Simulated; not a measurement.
## Ligand exchange: H2 + C2H8O2Si2 → SiH4 + C2H6O2Si

Gas-phase species: H2 (hydrogen), singlet; C2H8O2Si2 `O[SiH](O)/C=C/[SiH3]`, singlet; SiH4 (silane) `[SiH4]`, singlet; C2H6O2Si `C=C[SiH](O)O`, singlet. The partners trade H for SiH3: H–H and C–SiH3 bonds give way to H–SiH3 and C–H.

Shapes, held fixed at every level: PBE0-D4/def2-TZVP. Flexible molecules stand in one conformer, not always the lowest. Programs: an electronic-structure code. Electronic energies: no zero-point or thermal term.

| level | kind | ΔE (kJ/mol) | less CCSD(T)/CBS estimate |
| --- | --- | --- | --- |
| HF/def2-TZVPP | Hartree–Fock | -51.7 | -25.7 |
| r2SCAN-D4/def2-TZVPP | meta-GGA | -24.2 | +1.8 |
| PBE0-D4/def2-TZVPP | global hybrid | -26.3 | -0.3 |
| MP2/def2-TZVPP | perturbation theory | -23.2 | +2.8 |
| CCSD(T)/def2-TZVPP | coupled cluster or CI | -29.6 | -3.6 |
| CCSD/def2-TZVPP | coupled cluster or CI | -34.4 | -8.4 |
| CCSD(T)/CBS estimate | coupled cluster or CI | -26.0 | 0.0 |

The highest level, CCSD(T)/CBS estimate, gives ΔE = -26.0 kJ/mol; the levels span -51.7 to -23.2. The column of differences is taken from that level and isn't an error. No measured value is set beside it here. The CBS estimate extrapolates MP2 from def2-TZVPP and def2-QZVPP and adds CCSD(T) − MP2 in the triple-zeta set, cores frozen; for H2 it overshoots the exact energy by about 1 mEh.

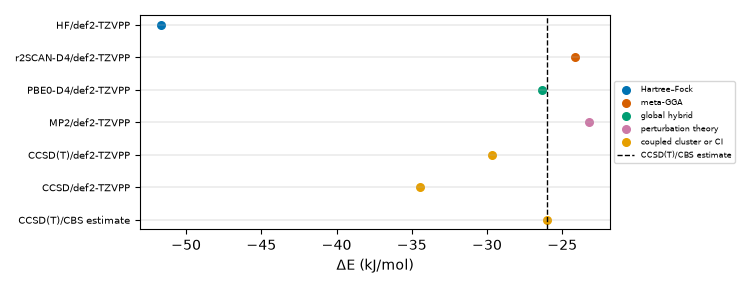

The values of the table, level by level.

Cost: 19 timed runs behind this (inputs of 2 to 14 atoms) needed 0.05 s to 2.3 min of wall time each (median 4.3 s), on 2 to 4 threads of AMD EPYC 7R13 or Arm Neoverse V2 (where recorded), plus one NVIDIA H100 GPU for 4 of the runs. Some hosts and some GPUs were shared with other jobs. The program was a development build.
